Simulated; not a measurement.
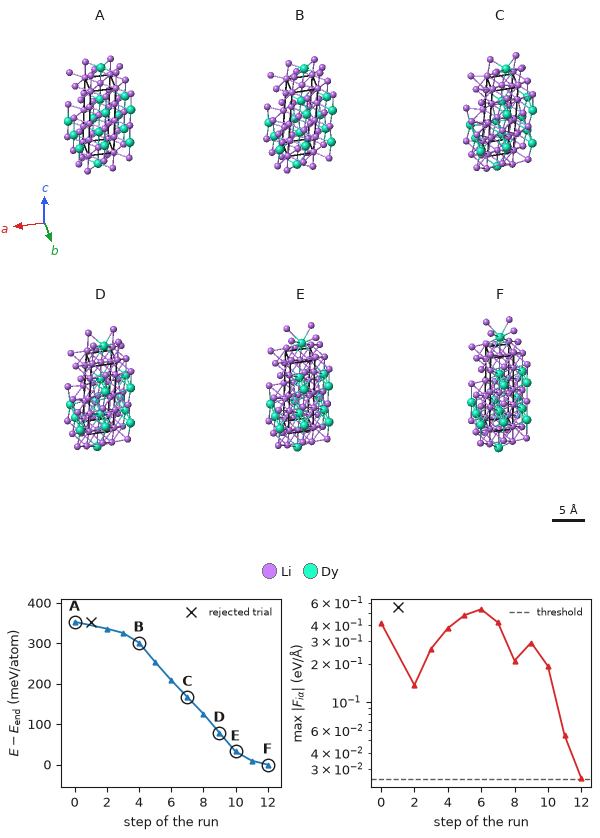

Frames of a relaxation of a crystal of Li₃Dy (a generated structure, set up in P1) (coarse preliminary run), marked on the history of the run. The picture is a ball-and-stick view of the cell of the calculation, seen from a free direction.

These are results of DFT PBE, scalar-relativistic, plane waves, PAW; 4f electrons in the core of a trivalent norm-conserving potential, not measurements. Settings: plane-wave cutoff 630 eV; k-point mesh 6 × 6 × 2; occupations gaussian; smearing width 0.2 eV; no spin polarisation; cell and atoms relaxed; force threshold 0.025 eV/Å; at most 60 steps.

### What happens along the run?

The run was cut off at its time limit before the relaxation converged, so the last structure is only a point on the way. The atom that moves furthest relative to the cell is a Li atom (1.26 Å along +c). Largest moves by element: Li 1.26 Å, Dy 0.88 Å. Cell: a 4.156 → 3.802 Å (−8.5 %), b 4.091 → 3.368 Å (−17.7 %), c 12.254 → 14.128 Å (+15.3 %), β 91.5° → 89.6°. Volume −13.1 %. Near-neighbour distances that change, for instance: Li–Li 4.311 → 2.878 Å, Li–Li 4.326 → 2.948 Å, Li–Li 4.292 → 2.915 Å, Li–Li 4.307 → 2.984 Å. Bonds break, among them: Li–Li (3.01 → 4.14 Å). Among the angles between lasting bonds that change: Li–Dy–Li 176.9° → 101.7°, Dy–Li–Dy 176.7° → 101.7°, Li–Dy–Li 173.3° → 101.7°. The space group stays P1 (No. 1). The energy falls by 353 meV per atom in 11 accepted moves (12 points after the start). The largest force component goes from 0.42 to 0.025 eV/Å. Pressure: −0.22 GPa at the start and 0.04 GPa at the end. The line search rejected the trial step at point 1 of the run. From step 0 to 4: a Li atom moves most (0.31 Å), volume −3.2 %, energy −51.5 meV per atom. From step 4 to 7: a Li atom moves most (0.54 Å), volume −4.8 %, energy −134 meV per atom. From step 7 to 9: a Li atom moves most (0.38 Å), volume −3.2 %, energy −88.5 meV per atom. From step 9 to 10: Li atoms move most (0.17 Å), volume −1.7 %, energy −46.4 meV per atom. From step 10 to 12: Li and Dy atoms move most (0.19 Å), volume −0.9 %, energy −32.4 meV per atom.

| step | E − E(0), meV/atom | largest force component, eV/Å | pressure, GPa | volume, Å³/atom | note |
| --- | --- | --- | --- | --- | --- |
| 0 | 0.00 | 0.4181 | -0.22 | 26.031 |  |
| 1 | 0.46 | 0.5524 | 0.06 | 25.496 | rejected |
| 2 | -17.01 | 0.1357 | -0.14 | 25.719 |  |
| 3 | -27.43 | 0.2621 | -0.10 | 25.492 |  |
| 4 | -51.46 | 0.3787 | -0.10 | 25.197 |  |
| 5 | -99.18 | 0.4786 | -0.11 | 24.692 |  |
| 6 | -144.34 | 0.5336 | -0.13 | 24.270 |  |
| 7 | -185.91 | 0.4201 | -0.19 | 23.993 |  |
| 8 | -227.33 | 0.2111 | -0.16 | 23.645 |  |
| 9 | -274.43 | 0.2924 | -0.08 | 23.221 |  |
| 10 | -320.87 | 0.1912 | 0.02 | 22.824 |  |
| 11 | -343.54 | 0.0548 | 0.04 | 22.694 |  |
| 12 | -353.29 | 0.0254 | 0.04 | 22.610 |  |

The PBE cell relaxation behind this (8 atoms in its input) was stopped at its time limit after 9.7 min of wall time on one thread of Intel Xeon at 2.7 GHz, with a peak memory of 0.68 GiB. Launch command: `dft run input.yaml --threads 1 --pin off --max-ram 2560MiB --backend cpu --events-out ev --progress --plain --runs-dir out`. The host was shared with other jobs. The program was a development build.
